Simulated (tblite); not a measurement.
Frequency calculation of C₄H₄N₄

- system: C₄H₄N₄, SMILES Cn1nncc1C#N
- method: GFN2-xTB harmonic vibrations, gas phase (tblite 0.8.0)

It belongs to a series of runs on one base structure; here: CH3 replaced by CN.

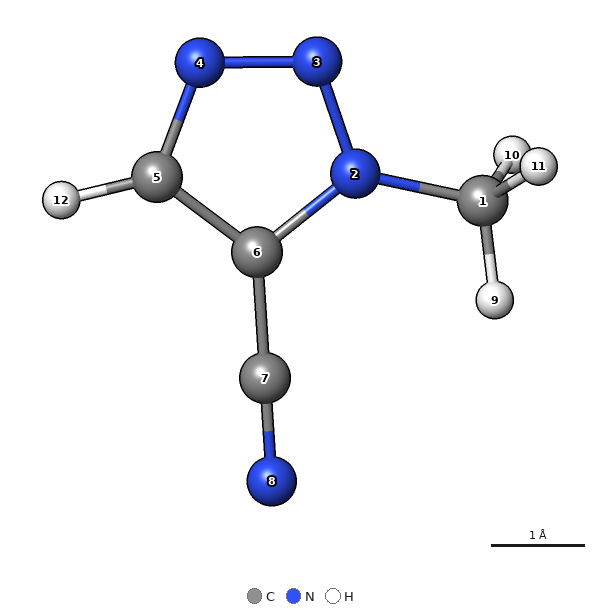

**Figure 1.** The structure (ball-and-stick view, seen at a tilt; atoms are numbered from 1 in the order of the input).

## Results in brief

- outcome: converged
- total energy: −604.8319 eV
- zero-point energy: 52.1140 kcal/mol
- hardware: 1 CPU thread, shared host
- peak memory: 0.18 GiB

## Input
```
{"job": {"kind": "ir", "xc": "GFN2-xTB", "basis": "xTB"}, "charge": 0, "multiplicity": 1}
C     -1.713110     0.054886     0.097850
N     -0.350126    -0.342368     0.295847
N     -0.020978    -1.363971     1.060724
N      1.252702    -1.504272     1.061220
C      1.805693    -0.566046     0.285584
C      0.776785     0.214024    -0.233370
C      0.785352     1.317074    -1.090237
N      0.791198     2.223324    -1.793431
H     -1.744028     0.990900    -0.457513
H     -2.248179    -0.717935    -0.456682
H     -2.196114     0.181251     1.067019
H      2.862002    -0.487553     0.136962
```

The first line tells a small driver script what to run in tblite; the rest is the geometry in Å.

Launched with:
```bash
OMP_NUM_THREADS=1 python <driver script> task.json out
```

## What the program printed
```
mode    cm-1     km/mol
  1     -81.5      0.22
  2     131.5     12.89
  3     149.7     23.83
  4     236.1      0.08
  5     324.9      5.78
  6     472.4      1.96
  7     515.1      1.22
  8     589.0      3.94
  9     646.8      1.44
 10     677.9      1.16
 11     748.0      0.16
 12     827.5      3.59
 13     950.0     18.45
 14    1045.2      8.85
 15    1090.6      9.06
 16    1101.9      1.00
 17    1168.2     10.67
 18    1269.9     43.79
 19    1300.5     24.22
 20    1357.9     47.73
 21    1400.3      4.87
 22    1419.9      4.15
 23    1437.2     10.94
 24    1459.4     21.77
 25    1504.7     70.81
 26    2370.1    247.70
 27    3000.4      5.16
 28    3021.5      6.05
 29    3037.5      2.48
 30    3200.0      4.92
```

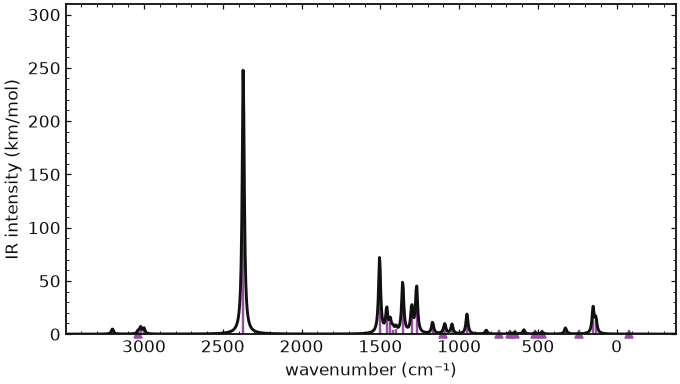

**Figure 2.** Harmonic infrared spectrum, unscaled: sticks (degenerate modes added up, dark ones marked on the axis) with a Lorentzian envelope of 16 cm⁻¹ full width, scaled to the tallest stick; imaginary modes are drawn at negative wavenumbers. 30 modes from 82i to 3200 cm⁻¹, 1 imaginary beyond 8i (82i cm⁻¹): not a clean minimum; so soft a mode can be a shallow saddle, an incomplete relaxation or noise of the force constants. The strongest line is at 2370 cm⁻¹ (248 km/mol).

Run time: the GFN2-xTB harmonic vibrations run behind this (12 atoms in its input) took 0.22 s of wall time on one thread of Arm Neoverse V2. The machine was shared, so the time is rough.
